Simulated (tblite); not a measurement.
# Run report: C₈H₁₄N₂, geometry relaxation (part 1 of 2)

- system: C₈H₁₄N₂
- method: GFN2-xTB geometry optimisation, gas phase (tblite 0.8.0)

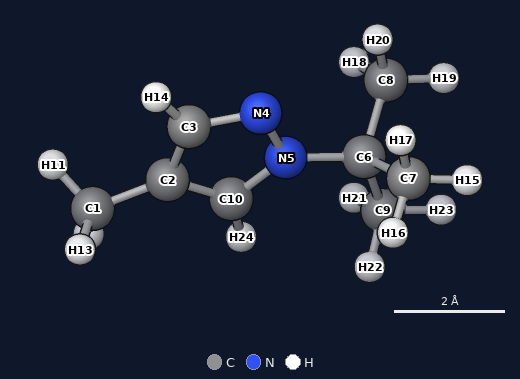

**Figure 1.** The structure as given in the input (ball-and-stick view, seen at a tilt; atoms are numbered from 1 in the order of the input). Bond lengths as drawn: C–C 1.37 to 1.54 Å, C–H 1.08 to 1.10 Å, C–N 1.34 to 1.48 Å and N–N 1.34 Å.

## Input
```
{"job": {"xc": "GFN2-xTB", "basis": "xTB", "kind": "relax"}, "charge": 0, "multiplicity": 1}
C      3.709200     0.227300    -0.231500
C      2.290100    -0.172300    -0.026600
C      1.829100    -1.402500     0.503400
N      0.488800    -1.438600     0.559500
N      0.088700    -0.246400     0.100500
C     -1.357000     0.055700     0.021500
C     -1.958600    -0.013200     1.435200
C     -2.041900    -0.968000    -0.883800
C     -1.631000     1.460000    -0.542300
C      1.143700     0.545500    -0.262800
H      4.286900    -0.604300    -0.629500
H      3.764600     1.056500    -0.940200
H      4.146000     0.552700     0.723900
H      2.394400    -2.258500     0.827600
H     -3.030800     0.237000     1.426700
H     -1.465000     0.687800     2.130000
H     -1.858100    -1.014300     1.876600
H     -1.616400    -0.968500    -1.895200
H     -3.119800    -0.756600    -0.974700
H     -1.945300    -1.991100    -0.492900
H     -1.247700     1.578500    -1.557200
H     -1.185000     2.248200     0.078700
H     -2.707300     1.669700    -0.572600
H      1.010600     1.535100    -0.666500
```

The first line tells a small driver script what to run in tblite; the rest is the geometry in Å.

Hardware: 1 CPU thread, shared host.

Launched with:
```bash
OMP_NUM_THREADS=1 python <driver script> task.json out
```

## The program's output
```
step      E/eV     max force
  0    -819.63937    1.453
  1    -819.69654    0.656
  2    -819.71227    0.265
  3    -819.72282    0.343
  4    -819.73275    0.302
  5    -819.73920    0.279
  6    -819.74487    0.183
  7    -819.74768    0.115
  8    -819.74978    0.101
  9    -819.75190    0.108
 10    -819.75396    0.138
 11    -819.75543    0.094
 12    -819.75655    0.076
 13    -819.75770    0.075
 14    -819.75898    0.096
 15    -819.76020    0.089
 16    -819.76113    0.068
 17    -819.76177    0.064
 18    -819.76221    0.039
 19    -819.76221    0.039
 20    -819.76237    0.028
 21    -819.76264    0.029
 22    -819.76275    0.027
 23    -819.76294    0.029
 24    -819.76307    0.024
 25    -819.76317    0.022
 26    -819.76327    0.023
 27    -819.76341    0.030
 28    -819.76358    0.035
 29    -819.76378    0.031
 30    -819.76401    0.041
 31    -819.76429    0.049
 32    -819.76462    0.044
 33    -819.76497    0.044
 34    -819.76525    0.034
 35    -819.76543    0.026
 36    -819.76555    0.024
 37    -819.76566    0.023
 38    -819.76575    0.021
 39    -819.76583    0.026
 40    -819.76590    0.026
 41    -819.76594    0.015
 42    -819.76598    0.013
 43    -819.76601    0.010
 44    -819.76603    0.015
 45    -819.76606    0.015
 46    -819.76610    0.017
 47    -819.76613    0.016
 48    -819.76616    0.011
 49    -819.76618    0.009
 50    -819.76619    0.008
 51    -819.76620    0.007
 52    -819.76620    0.006
 53    -819.76621    0.005
 54    -819.76621    0.003
```

## Trajectory as extended XYZ (Å, eV, eV/Å), 12 frames, from step=0 to step=54
```
24
Properties=species:S:1:pos:R:3:forces:R:3 step=0 energy=-819.63937
C     3.7092    0.2273   -0.2315   -0.0200   0.2740   0.0610
C     2.2901   -0.1723   -0.0266   -0.0770  -0.6870   0.3560
C     1.8291   -1.4025    0.5034   -1.0030   0.1320  -0.1330
N     0.4888   -1.4386    0.5595    1.1770   0.8120  -0.2570
N     0.0887   -0.2464    0.1005   -0.3270   0.3450  -0.2110
C    -1.3570    0.0557    0.0215   -0.0250   0.1880   0.1850
C    -1.9586   -0.0132    1.4352   -0.1140  -0.0660   0.6280
C    -2.0419   -0.9680   -0.8838   -0.3250  -0.5850  -0.2880
C    -1.6310    1.4600   -0.5423    0.2080   0.3860   0.0590
C     1.1437    0.5455   -0.2628   -0.7490  -0.3200   0.1030
H     4.2869   -0.6043   -0.6295    0.0250   0.0020   0.1050
H     3.7646    1.0565   -0.9402    0.0280  -0.0530   0.1160
H     4.1460    0.5527    0.7239   -0.0180  -0.1230  -0.2950
H     2.3944   -2.2585    0.8276   -0.0290   0.1480  -0.0670
H    -3.0308    0.2370    1.4267    0.4320  -0.0900  -0.1550
H    -1.4650    0.6878    2.1300   -0.1010  -0.2130  -0.4380
H    -1.8581   -1.0143    1.8766    0.0800   0.2580  -0.3220
H    -1.6164   -0.9685   -1.8952   -0.0260   0.1220   0.2940
H    -3.1198   -0.7566   -0.9747    0.4670   0.0290   0.1020
H    -1.9453   -1.9911   -0.4929    0.1130   0.4110   0.0020
H    -1.2477    1.5785   -1.5572   -0.0070  -0.1350   0.0860
H    -1.1850    2.2482    0.0787   -0.0190  -0.3030  -0.0770
H    -2.7073    1.6697   -0.5726    0.2800  -0.2940   0.0410
H     1.0106    1.5351   -0.6665    0.0300  -0.2380   0.1050
24
Properties=species:S:1:pos:R:3:forces:R:3 step=4 energy=-819.73275
C     3.6958    0.2297   -0.2314    0.0000   0.0370   0.0010
C     2.2779   -0.1809   -0.0180   -0.0120  -0.0080  -0.0360
C     1.8080   -1.3977    0.4953   -0.2980   0.0260   0.0380
N     0.4864   -1.4078    0.5549   -0.0330  -0.1510   0.0460
N     0.0682   -0.2305    0.0906    0.0490  -0.0670   0.0560
C    -1.3691    0.0607    0.0281    0.1750   0.0250  -0.0700
C    -1.9571   -0.0169    1.4446    0.0510  -0.0090  -0.0760
C    -2.0435   -0.9759   -0.8837    0.0320   0.0270   0.0430
C    -1.6194    1.4633   -0.5389    0.0310  -0.0180   0.0160
C     1.1243    0.5342   -0.2622   -0.0660   0.1300  -0.0560
H     4.2854   -0.5997   -0.6185   -0.0530  -0.0330   0.0070
H     3.7634    1.0575   -0.9341   -0.0610   0.0130   0.0000
H     4.1485    0.5466    0.7091   -0.0190   0.0010   0.0200
H     2.3828   -2.2440    0.8209   -0.0980   0.0080  -0.0130
H    -3.0125    0.2325    1.4154   -0.0820  -0.0100  -0.0190
H    -1.4618    0.6849    2.1092    0.0860   0.0480  -0.0130
H    -1.8470   -1.0131    1.8579    0.0930  -0.0880  -0.0500
H    -1.6126   -0.9584   -1.8820    0.0720   0.0530   0.0170
H    -3.1024   -0.7526   -0.9684   -0.0580   0.0050   0.0230
H    -1.9317   -1.9786   -0.4834    0.0960   0.0080   0.0820
H    -1.2432    1.5663   -1.5540    0.0760  -0.0730   0.0100
H    -1.1758    2.2364    0.0838    0.0790  -0.0490   0.0360
H    -2.6900    1.6461   -0.5688   -0.0450  -0.0400   0.0120
H     1.0135    1.5176   -0.6589   -0.0160   0.1640  -0.0710
24
Properties=species:S:1:pos:R:3:forces:R:3 step=9 energy=-819.75190
C     3.6833    0.2296   -0.2294   -0.0370  -0.0160  -0.0020
C     2.2621   -0.1805   -0.0207    0.0130   0.0500   0.0180
C     1.7827   -1.3943    0.4983    0.0470   0.0360  -0.0400
N     0.4658   -1.4069    0.5556    0.0070   0.0900  -0.0220
N     0.0631   -0.2261    0.0912   -0.0220   0.0660  -0.0430
C    -1.3617    0.0642    0.0254   -0.0900   0.0180  -0.0020
C    -1.9488   -0.0192    1.4386    0.0200  -0.0040  -0.0190
C    -2.0368   -0.9735   -0.8788    0.0390   0.0250   0.0180
C    -1.6104    1.4614   -0.5380    0.0020  -0.0190  -0.0060
C     1.1136    0.5451   -0.2684    0.0250  -0.0160   0.0130
H     4.2700   -0.6037   -0.6149   -0.0530   0.0100  -0.0070
H     3.7474    1.0592   -0.9321   -0.0380  -0.0330   0.0180
H     4.1410    0.5456    0.7102   -0.0660  -0.0080  -0.0010
H     2.3548   -2.2412    0.8180   -0.0120  -0.0730   0.0320
H    -3.0086    0.2233    1.4086    0.0250  -0.0370   0.0370
H    -1.4467    0.6870    2.0959    0.0020  -0.0090   0.0250
H    -1.8222   -1.0213    1.8372    0.0400   0.0020   0.0070
H    -1.5976   -0.9464   -1.8732    0.0010  -0.0210  -0.0170
H    -3.0990   -0.7543   -0.9591    0.0240  -0.0490   0.0030
H    -1.9057   -1.9686   -0.4649    0.0330  -0.0100  -0.0060
H    -1.2248    1.5497   -1.5507    0.0140   0.0210  -0.0030
H    -1.1567    2.2232    0.0911    0.0030   0.0180  -0.0140
H    -2.6844    1.6321   -0.5651    0.0390   0.0630  -0.0220
H     1.0079    1.5355   -0.6673   -0.0150  -0.1020   0.0330
24
Properties=species:S:1:pos:R:3:forces:R:3 step=14 energy=-819.75898
C     3.6710    0.2287   -0.2280    0.0090   0.0050   0.0030
C     2.2562   -0.1769   -0.0161   -0.0390  -0.0610  -0.0160
C     1.7753   -1.3913    0.4960   -0.0290  -0.0410   0.0490
N     0.4581   -1.3942    0.5520   -0.0400  -0.0640   0.0050
N     0.0595   -0.2153    0.0854   -0.0140  -0.0350   0.0330
C    -1.3651    0.0715    0.0223    0.0030  -0.0080   0.0190
C    -1.9396   -0.0219    1.4380   -0.0070  -0.0030   0.0440
C    -2.0267   -0.9742   -0.8772   -0.0210  -0.0370  -0.0260
C    -1.6057    1.4664   -0.5416    0.0020   0.0450  -0.0080
C     1.1123    0.5497   -0.2681   -0.0320  -0.0090   0.0050
H     4.2478   -0.6072   -0.6172    0.0360  -0.0100   0.0010
H     3.7282    1.0558   -0.9305    0.0140   0.0360  -0.0180
H     4.1187    0.5434    0.7145    0.0440   0.0070   0.0100
H     2.3299   -2.2505    0.8221   -0.0010   0.0400  -0.0140
H    -3.0027    0.2060    1.4211    0.0190  -0.0250   0.0280
H    -1.4393    0.6846    2.0976   -0.0120  -0.0070  -0.0050
H    -1.7948   -1.0250    1.8300    0.0250   0.0160  -0.0010
H    -1.5903   -0.9475   -1.8734   -0.0060  -0.0050  -0.0030
H    -3.0922   -0.7740   -0.9552    0.0010  -0.0300  -0.0070
H    -1.8800   -1.9661   -0.4592    0.0310   0.0000  -0.0140
H    -1.2115    1.5495   -1.5512   -0.0050   0.0280  -0.0190
H    -1.1465    2.2234    0.0891    0.0060   0.0330  -0.0070
H    -2.6756    1.6521   -0.5733   -0.0100   0.0370  -0.0250
H     1.0013    1.5328   -0.6694    0.0240   0.0870  -0.0330
24
Properties=species:S:1:pos:R:3:forces:R:3 step=19 energy=-819.76221
C     3.6649    0.2282   -0.2279   -0.0080  -0.0170   0.0070
C     2.2488   -0.1819   -0.0157    0.0090   0.0170  -0.0100
C     1.7642   -1.3939    0.4996    0.0070   0.0020  -0.0110
N     0.4469   -1.3961    0.5519    0.0090   0.0230   0.0020
N     0.0537   -0.2144    0.0865   -0.0050   0.0180  -0.0090
C    -1.3691    0.0758    0.0216   -0.0260   0.0080  -0.0110
C    -1.9349   -0.0241    1.4420   -0.0080   0.0080  -0.0170
C    -2.0229   -0.9783   -0.8784   -0.0060   0.0200   0.0040
C    -1.6033    1.4751   -0.5446   -0.0120  -0.0140   0.0010
C     1.1073    0.5499   -0.2674   -0.0070  -0.0050  -0.0090
H     4.2434   -0.6077   -0.6170    0.0200   0.0190   0.0000
H     3.7216    1.0581   -0.9305   -0.0010  -0.0280   0.0270
H     4.1145    0.5424    0.7153    0.0150   0.0000  -0.0190
H     2.3202   -2.2506    0.8232    0.0190  -0.0250   0.0130
H    -2.9991    0.1920    1.4358   -0.0290  -0.0130   0.0130
H    -1.4376    0.6843    2.1007    0.0060   0.0160  -0.0080
H    -1.7751   -1.0263    1.8294    0.0190   0.0030  -0.0020
H    -1.5890   -0.9500   -1.8756    0.0030   0.0200   0.0000
H    -3.0901   -0.7923   -0.9561   -0.0260  -0.0200   0.0020
H    -1.8604   -1.9678   -0.4603    0.0150   0.0100  -0.0010
H    -1.2073    1.5570   -1.5547    0.0050   0.0040   0.0150
H    -1.1414    2.2320    0.0857   -0.0020  -0.0080  -0.0130
H    -2.6714    1.6727   -0.5840   -0.0060  -0.0090   0.0080
H     1.0044    1.5360   -0.6718    0.0090  -0.0280   0.0170
```

Time and hardware: the GFN2-xTB geometry optimisation behind this (24 atoms in its input) took 0.94 s on one thread of Intel Xeon Platinum 8259CL. The machine was shared, so the time is rough.
